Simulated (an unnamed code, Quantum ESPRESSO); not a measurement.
# H-GeGe-H chair, 1 layer: the dipole at a withheld member of a series

**Set-up.** Quantum ESPRESSO 7.5, PBE, GBRV ultrasoft. Cell and atoms are relaxed without a field with a D3(BJ) correction and then held. Sawtooth field with dipole correction, 17 Å of vacuum in the starting cell, Fermi-Dirac smearing of 0.002 Ry; bands along a path at each field. The series steps the field along the normal.

| field along the normal | dipole (e Å) |
| --- | --- |
| 0 V/Å | −0.0000 |
| 0.05 V/Å | 0.0149 |
| 0.1 V/Å | 0.0298 |
| 0.2 V/Å | 0.0596 |
| 0.3 V/Å | 0.0895 |

**Question.** What is the dipole at 0.4 V/Å?

**Worked estimate.** The rows at 0.2 V/Å and 0.3 V/Å give a slope of (0.0895 − (0.0596))/(0.3 − (0.2)) = 0.299, so a straight line gives 0.1194 e Å. A parabola through these and the row at 0.1 V/Å gives 0.1195 e Å.

**The withheld run.** 0.1194 e Å. The line misses by 0.0000 and the parabola by +0.0001 e Å. Both misses are under 5 % of the step from the nearer row.

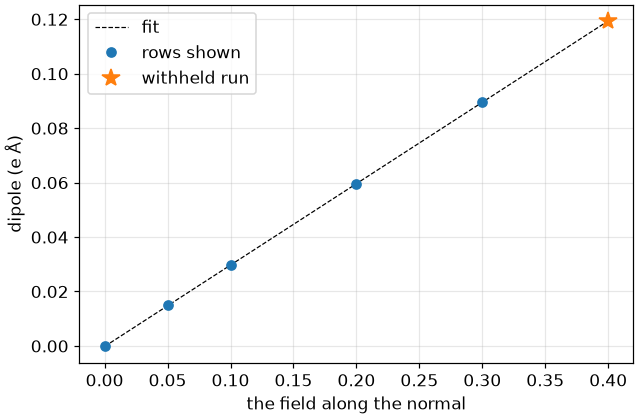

The rows shown, the fit and the withheld run.

Caveats: Ions are held; semilocal gaps are too small; in strong fields empty levels can belong to the vacuum; one stacking. Members without a usable value, or on the other side of zero field or charge, are not listed.

Wall times in the study that this comes from, which may hold more runs than are used here (PBE, GeH, 4 atoms), all on 4 MPI ranks of AMD EPYC 9R14 (Zen 4), shared host:

| program | run | k-mesh | cutoff | runs | wall time |
| --- | --- | --- | --- | --- | --- |
| Quantum ESPRESSO's pw.x | SCF | 6×6×1 | 40 Ry | 11 | 8 to 12 s each |
| Quantum ESPRESSO's pp.x | post-processing | – | – | 11 | 1.4 s each |
| Quantum ESPRESSO's pw.x | bands at fixed density | – | 40 Ry | 11 | 9 to 9.9 s each |

Each time is that of one step. Some steps read the files of earlier runs, which need not all be listed here.
